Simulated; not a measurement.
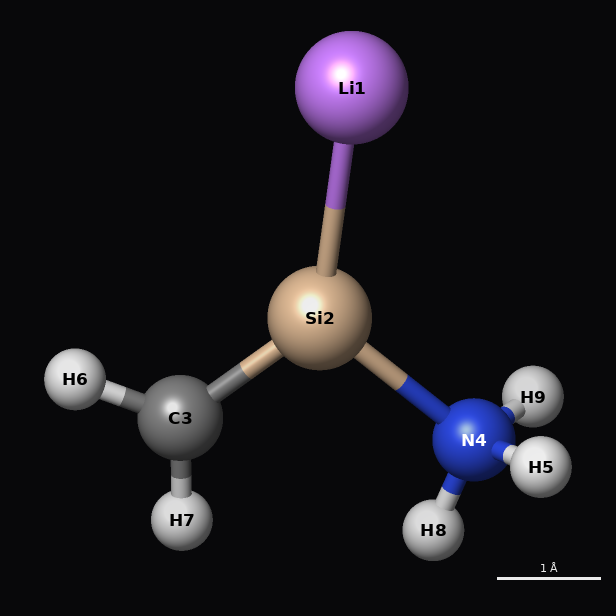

Orthographic view with a scale bar. The species has charge +1 and is a spin singlet. Computed geometry: PBE-D4/def2-SVP optimisation. No frequency run is at hand to confirm it as a minimum.

Write Cartesian coordinates in Å in the frame of the picture: x to the right, y up, z towards the viewer, origin at the mean of the atomic positions.

```xyz
9
CH5LiNSi
Li   0.08   2.99   1.48
Si  -0.23   0.75   0.38
C   -1.58  -0.22  -0.10
N    1.27  -0.43  -0.23
H    1.92  -0.70   0.53
H   -2.61   0.15   0.10
H   -1.57  -1.21  -0.58
H    0.88  -1.31  -0.61
H    1.84  -0.01  -0.98
```

Time and hardware: the run behind this (9 atoms in its input) needed 57 s of wall time on 2 threads of Arm Neoverse V2. The host was shared with other jobs. The program was a development build.
